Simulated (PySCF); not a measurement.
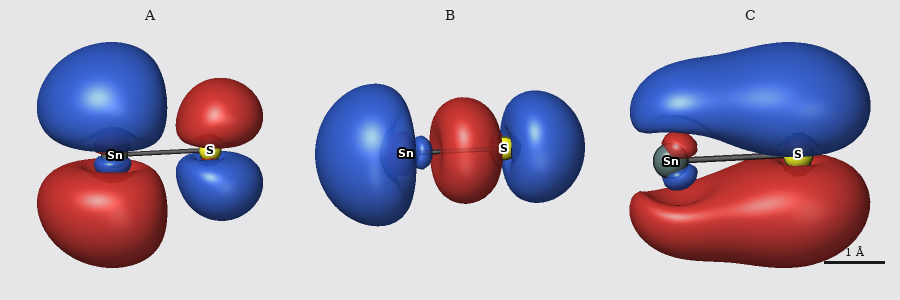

The picture shows: SnS. Three frontier orbitals, each drawn at the value that holds 80 % of its norm (blue and red are the two phases), in no order; of a degenerate pair one member is drawn.

Core potentials replace the inner electrons of Sn.

Computed with PBE0/def2-SVP, non-relativistic Hamiltonian with scalar-relativistic core potentials where named, at a bond length of 2.226 Å in PySCF 2.14.0.

Name the orbitals and rank them from lowest to highest energy.

Answer. Orbital B: σ, occupied, −7.38 eV; shared between the atoms (Sn 50 %, S 50 %).
Orbital C: π, occupied, −7.23 eV; mainly on S (75 %).
Orbital A: π, empty, −2.40 eV; mainly on Sn (80 %).
